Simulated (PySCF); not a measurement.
# doublet [HNO3]+: levels of theory compared

Wanted: a comparison of 6 runs (UB3LYP/6-31G*, U-r2SCAN/6-311+G**, UB2PLYP/6-311+G**, UB3LYP/6-311+G**, UCAM-B3LYP/6-311+G**, USCS-MP2/6-311+G**) of doublet [HNO3]+. Input form: a Python script.

Program for the calculation: PySCF 2.14.0.

1 further run of the same task is left out (set aside as unsound or not needed).

## Step 1: Starting point

[HNO3]+ has 5 atoms, charge +1, and is taken as a doublet. SMILES of the parent species: `O=NOO`. The shape is that of a GFN2-xTB optimisation. That shape belongs to the parent species and isn't relaxed for this state.

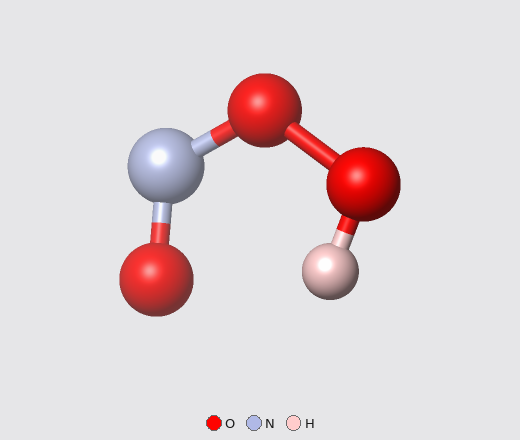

The structure, seen from a chosen angle (oxygen red, nitrogen light blue, hydrogen pink).

## Step 2: A single-point energy at UB3LYP/6-31G(d) (spherical functions) (run 1)

File calc.py:

```python
from pyscf import gto, dft

molecule = gto.Mole()
molecule.atom = '''
O      0.065910    -0.913420     1.047340
N     -0.887330    -0.616080     0.379900
O     -0.768700     0.249290    -0.545570
O      0.510450     0.860430    -0.776300
H      1.079670     0.419780    -0.105350
'''
molecule.basis = '6-31g*'
molecule.max_memory = 1860
molecule.charge = 1
molecule.spin = 1
molecule.verbose = 4
molecule.build()

ks = dft.UKS(molecule, xc='b3lyp')
ks.grids.level = 5
ks.conv_tol = 1e-10
ks.kernel()
if not ks.converged:
    ks = ks.newton().run(ks.mo_coeff, ks.mo_occ)

e_tot = ks.e_tot
print('E = %.10f Eh' % e_tot)
```

On the command line:

```bash
OMP_NUM_THREADS=1 python calc.py
```

The log of the run:

```text
PySCF version 2.14.0

[... 54 lines left out ...]
WARN: HOMO -0.299297574416216 >= LUMO -0.299297574416217
[... 86 lines left out ...]
converged SCF energy = -280.39439994042  <S^2> = 0.75994897  2S+1 = 2.0099243
E = -280.3943999404 Eh
```

Wall time 21 s (1 thread of Arm Neoverse V2, shared host); peak memory 0.33 GiB.

## Step 3: A single-point energy at U-r2SCAN/6-311+G(d,p) (run 2)

File calc.py:

```python
from pyscf import gto, dft

system = gto.M(
    atom='''
O        0.065910      -0.913420       1.047340
N       -0.887330      -0.616080       0.379900
O       -0.768700       0.249290      -0.545570
O        0.510450       0.860430      -0.776300
H        1.079670       0.419780      -0.105350
''',
    basis='6-311+g**',
    verbose=3,
    charge=1,
    max_memory=1860,
    spin=1,
)

mf = dft.UKS(system, xc='r2scan')
mf.grids.level = 5
mf.conv_tol = 1e-10
mf.kernel()
if not mf.converged:
    mf = mf.newton().run(mf.mo_coeff, mf.mo_occ)

e_tot = mf.e_tot
print(f'total energy: {e_tot:.8f} hartree')
```

On the command line:

```bash
OMP_NUM_THREADS=1 python calc.py
```

The log of the run:

```text
WARN: HOMO -0.299562043467693 >= LUMO -0.299562043467691

converged SCF energy = -280.367185860551  <S^2> = 0.76134572  2S+1 = 2.0113137
total energy: -280.36718586 hartree
```

Wall time 93 s (1 thread of Arm Neoverse V2, shared host); peak memory 0.52 GiB.

Runs 3 to 5 aren't shown in full; the table further down has their settings and results.

## Step 4: A single-point energy at USCS-MP2/6-311+G(d,p) (run 6)

File run.py:

```python
from pyscf import gto, scf, mp

system = gto.Mole()
system.atom = '''
O    0.065910  -0.913420   1.047340
N   -0.887330  -0.616080   0.379900
O   -0.768700   0.249290  -0.545570
O    0.510450   0.860430  -0.776300
H    1.079670   0.419780  -0.105350
'''
system.verbose = 3
system.charge = 1
system.max_memory = 1860
system.spin = 1
system.basis = '6-311+g**'
system.build()

calc0 = scf.UHF(system)
calc0.conv_tol = 1e-10
calc0.kernel()
if not calc0.converged:
    calc0 = calc0.newton().run(calc0.mo_coeff, calc0.mo_occ)

pt = mp.MP2(calc0, frozen=4).run()
energy = calc0.e_tot + 1.2 * pt.e_corr_os + pt.e_corr_ss / 3
print('Final energy', energy)
```

On the command line:

```bash
OMP_NUM_THREADS=1 python run.py
```

The log of the run:

```text
converged SCF energy = -279.067812854119  <S^2> = 0.80112058  2S+1 = 2.0504834
E(UMP2) = -279.810780491399  E_corr = -0.742967637279022
E(SCS-UMP2) = -279.784497816682  E_corr = -0.716684962562472
Final energy -279.78449781668195
```

Wall time 4.5 s (1 thread of Arm Neoverse V2, shared host); peak memory 0.24 GiB.

## Step 5: The series

| run | level | frozen core orbitals | integration grid | energy (Eh) | HOMO energy (eV) | LUMO energy (eV) | ⟨S²⟩ | wall time |
| --- | --- | --- | --- | --- | --- | --- | --- | --- |
| 1 | UB3LYP/6-31G* (spherical functions) | – | 5 | -280.394400 | -17.04 | -14.78 | 0.760 | 21 s |
| 2 | U-r2SCAN/6-311+G** | – | 5 | -280.367186 | -16.16 | -15.57 | 0.761 | 93 s |
| 3 | UB2PLYP/6-311+G** | 4 | 5 | -280.267714 | -19.23 | -12.57 | 0.775 | 42 s |
| 4 | UB3LYP/6-311+G** | – | 5 | -280.484384 | -17.24 | -14.93 | 0.760 | 39 s |
| 5 | UCAM-B3LYP/6-311+G** | – | 5 | -280.386536 | -18.98 | -13.37 | 0.762 | 53 s |
| 6 | USCS-MP2/6-311+G** | 4 | – | -279.784498 | -22.11 | -8.54 | 0.801 | 4.5 s |

## Step 6: Summary of results

| quantity | value |
| --- | --- |
| run 6: total energy | -279.78450 Eh |
| run 6: HOMO energy (Hartree–Fock orbitals) (highest over α and β) | -22.11 eV |
| run 6: LUMO energy (Hartree–Fock orbitals) (lowest over α and β) | -8.54 eV |
| run 6: correlation energy (4 core orbitals frozen) | -716.7 mEh |
| run 6: ⟨S²⟩ of the reference determinant | 0.801 |

Totals of different functionals can't be ranked against each other. All runs together took 4.2 min, the longest 93 s.
